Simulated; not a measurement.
# (F3Ge)2S (Ge2SF6): geometry optimisation

The task: find the minimum of (F3Ge)2S (Ge2SF6) nearest to the start.

Method: RKS PBE-D4/def2-SVP; program: unnamed code.

### 1 The starting structure

9 atoms, charge 0, spin multiplicity 1.

Atoms are counted from 1 here; the program's logs count them from 0.

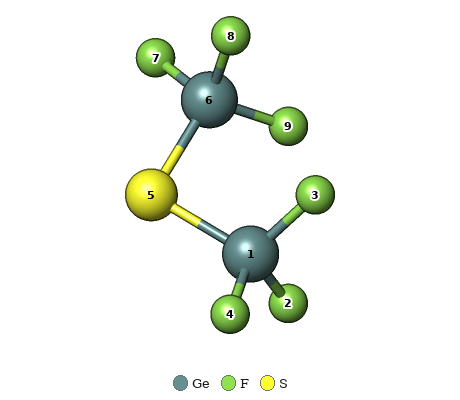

The starting geometry (germanium teal, fluorine green, sulfur yellow); atoms are numbered from 1 in the order of the file.

Coordinates:

```xyz
9

Ge    0.0984    1.5360   -0.5491
F     1.6102    1.5732   -1.3831
F    -1.0373    0.6866   -1.5455
F    -0.4207    3.1769   -0.3941
S     0.1788    0.6259    1.4744
Ge   -0.0747   -1.4546    0.7434
F     0.6356   -2.5367    1.8882
F    -1.7166   -1.9529    0.5468
F     0.7264   -1.6545   -0.7810
```

### 2 Relaxation

input.yaml reads:

```yaml
crystal:
  periodic: [false, false, false]
  atoms:
    - { symbol: Ge, position_ang: [0.09845, 1.53603, -0.549108] }
    - { symbol: F, position_ang: [1.610198, 1.573191, -1.383135] }
    - { symbol: F, position_ang: [-1.037327, 0.686647, -1.545548] }
    - { symbol: F, position_ang: [-0.420662, 3.176939, -0.394112] }
    - { symbol: S, position_ang: [0.178795, 0.625922, 1.474422] }
    - { symbol: Ge, position_ang: [-0.07475, -1.45464, 0.743393] }
    - { symbol: F, position_ang: [0.63556, -2.536663, 1.888227] }
    - { symbol: F, position_ang: [-1.716608, -1.952924, 0.546815] }
    - { symbol: F, position_ang: [0.726354, -1.654493, -0.780964] }
basis:
  gaussian: { orbitals: def2-SVP }
hamiltonian:
  xc: pbe
  dispersion: d4
output:
  forces: true
relax:
  f_tol: 0.003
  max_steps: 120
```

Launch:

```
dft run input.yaml --threads 1 --pin off --max-ram 2560MiB --backend cpu --events-out ev --progress --plain --runs-dir out
```

The program printed:

```text
Warning: RAYON_NUM_THREADS=1 ignored (pool sized by the plan → 1); use --threads N
The last accepted step is kept in <dir> (removed where the run ends without a failure and the disk answers)
Engine: dft, aarch64-unknown-linux-gnu
Functional definition: PBE
  parameter kappa = 0.804
  parameter beta = 0.06672455060314922
  exchange = pbe_x(kappa = kappa, mu = beta*pi^2/3)
  correlation = pbe_c(beta = beta)
1795 factors; their error is unknown
mean field evaluation 1: about -140102.9908 eV, gradient 8.2e1 eV
mean field evaluation 2: about -140049.7659 eV, gradient 2.0e2 eV
mean field evaluation 4: about -140112.8091 eV, gradient 1.1e1 eV
mean field evaluation 8: about -140113.1111 eV, gradient 2.6e-1 eV
mean field evaluation 16: about -140112.9735 eV, gradient 1.3e-4 eV
mean field -140112.97345443 eV, -5149.0568024657 hartree, gradient 2.0e-5 eV, S^2 0.000000; 0 other end points of the search recorded, 0 dependent functions left out
the calculation of the forces begins
reference -140112.97349057 eV, -5149.0568037939 hartree; 67, 67 occupied and 99, 99 virtual orbitals, 1795 factors
relax step   1: F+E_penalty+E_count = -140113.30006610 eV  Δ(F+E_penalty+E_count) = +0.000e0 eV  max|allowed force component| = 2.078e-2 eV/Å  Δτ_max = 0.0000 Å  (29 SCF iters, accepted)
these checks for a lower state are left out or cut short: starts, cluster_reference, orbital_swaps, neighbouring_geometries, increment
1795 factors; their error is unknown
mean field -140112.97322634 eV, -5149.0567940836 hartree, gradient 3.8e-5 eV, S^2 0.000000; 0 other end points of the search recorded, 0 dependent functions left out
the calculation of the forces begins
reference -140112.97326246 eV, -5149.0567954109 hartree; 67, 67 occupied and 99, 99 virtual orbitals, 1795 factors
relax step   2: F+E_penalty+E_count = -140113.30017675 eV  Δ(F+E_penalty+E_count) = -1.107e-4 eV  max|allowed force component| = 7.458e-3 eV/Å  Δτ_max = 0.0140 Å  (28 SCF iters, accepted)
these checks for a lower state are left out or cut short: starts, cluster_reference, orbital_swaps, neighbouring_geometries, increment
1795 factors; their error is unknown
mean field -140112.97330955 eV, -5149.0567971416 hartree, gradient 1.9e-5 eV, S^2 0.000000; 0 other end points of the search recorded, 0 dependent functions left out
the calculation of the forces begins
reference -140112.97334567 eV, -5149.0567984690 hartree; 67, 67 occupied and 99, 99 virtual orbitals, 1795 factors
relax step   3: F+E_penalty+E_count = -140113.30019238 eV  Δ(F+E_penalty+E_count) = -1.563e-5 eV  max|allowed force component| = 2.970e-3 eV/Å  Δτ_max = 0.0029 Å  (23 SCF iters, accepted)
1795 factors; their error is unknown
mean field evaluation 32: about -140112.9733 eV, gradient 1.9e-5 eV
mean field -140112.97330955 eV, -5149.0567971416 hartree, gradient 1.9e-5 eV, S^2 0.000000; 1 other end points of the search recorded, 0 dependent functions left out
the calculation of the forces begins
reference -140112.97334567 eV, -5149.0567984690 hartree; 67, 67 occupied and 99, 99 virtual orbitals, 1795 factors
Total energy: -140113.30022850 eV, -5149.0688111915 hartree
Atom 0 at     0.099063     1.532170    -0.546387 Å, force     0.001476     0.001873     0.000546 eV/Å
Atom 1 at     1.610570     1.569176    -1.380976 Å, force     0.000571     0.001344     0.001111 eV/Å
Atom 2 at    -1.035540     0.676655    -1.539143 Å, force    -0.002970    -0.001551    -0.000714 eV/Å
Atom 3 at    -0.422699     3.173012    -0.398957 Å, force     0.000113     0.000723    -0.001544 eV/Å
Atom 4 at     0.180336     0.627750     1.478993 Å, force     0.001304    -0.000255    -0.000462 eV/Å
Atom 5 at    -0.074994    -1.450010     0.742519 Å, force    -0.002911    -0.000925     0.001742 eV/Å
Atom 6 at     0.634823    -2.537902     1.882186 Å, force    -0.000535    -0.001376    -0.000288 eV/Å
Atom 7 at    -1.717167    -1.946976     0.544773 Å, force     0.000033    -0.000049     0.001282 eV/Å
Atom 8 at     0.725617    -1.643867    -0.783017 Å, force     0.002919     0.000216    -0.001674 eV/Å
Dipole moment:     0.039834     0.135264     0.323486 e Å
```

Run time: 29 s. Hardware: 1 thread of Arm Neoverse V2, shared host; peak memory 0.26 GiB.

Relaxation path:

```
step  energy from step 1 (eV)  largest force component (eV/Å)
   1                   0.0000                          0.0208
   2                  -0.0001                          0.0075
   3                  -0.0001                          0.0030
```

Distances of close pairs at the start and the end, largest changes first:

```
  bond  before (Å)  after (Å)  change (Å)
S5–Ge6       2.220      2.219      -0.001
Ge1–S5       2.220      2.220      -0.001
Ge1–F3       1.733      1.733      +0.000
Ge6–F9       1.734      1.734      +0.000
Ge1–F4       1.728      1.728      +0.000
Ge6–F7       1.728      1.728      +0.000
Ge1–F2       1.727      1.727      +0.000
Ge6–F8       1.727      1.727      +0.000
```

### 3 Summary of results

| quantity | value |
| --- | --- |
| energy gained | 0.0001 eV |
| root mean square move | 0.007 Å |
| dipole moment | 1.69 D |

Bond lengths: Ge1–F2 1.727 Å, Ge1–F3 1.733 Å, Ge1–F4 1.728 Å, Ge1–S5 2.220 Å, S5–Ge6 2.219 Å, Ge6–F7 1.728 Å, Ge6–F8 1.727 Å, Ge6–F9 1.734 Å. Angles: F2–Ge1–F3 107.9°, F2–Ge1–F4 106.6°, F2–Ge1–S5 114.7°, F3–Ge1–F4 108.7°, F3–Ge1–S5 110.2°, F4–Ge1–S5 108.7°, Ge1–S5–Ge6 94.3°, S5–Ge6–F7 108.9°, S5–Ge6–F8 114.6°, S5–Ge6–F9 110.1°, F7–Ge6–F8 106.6°, F7–Ge6–F9 108.7°, F8–Ge6–F9 107.8°. No frequencies were computed here.
